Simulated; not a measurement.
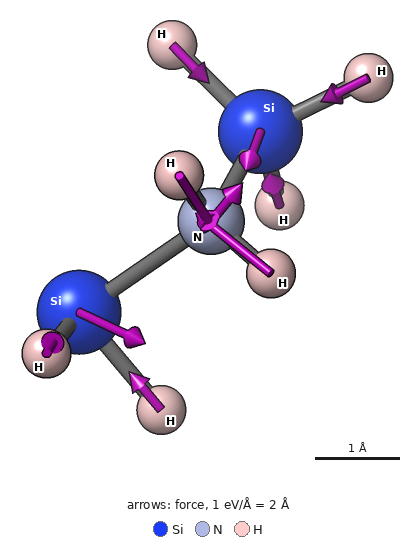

Starting geometry of Si$_{2}$NH$_{7}$ with the computed forces as purple arrows. Style: ball-and-stick. Shown from a free direction.

Method: RKS PBE0-D4/def2-TZVP. Settings: force threshold 0.005 eV/Å; at most 200 steps.

### Is this structure relaxed? If not, where do the atoms go?

It isn't relaxed: the largest force vector, on an H atom, is 0.65 eV/Å. The final displacements follow the starting forces only in part (cosine between the two patterns 0.32). An H atom moves most after the best rigid fit: 0.10 Å. Largest moves by element: H 0.10 Å, Si 0.05 Å, N 0.03 Å. Among the contacts that change: N–Si 2.089 → 2.041 Å, N–Si 1.824 → 1.792 Å, H–Si 1.547 → 1.524 Å, H–Si 1.508 → 1.488 Å. The energy falls by 4.65 kJ/mol in 10 geometry steps. The largest force component goes from 0.56 to 0.0044 eV/Å.

Time and hardware: a run of the PBE0-D4/def2-TZVP calculation behind this (10 atoms in its input) took 49 s on 2 threads of Arm Neoverse V1. The host was shared with other jobs. The program was a development build.
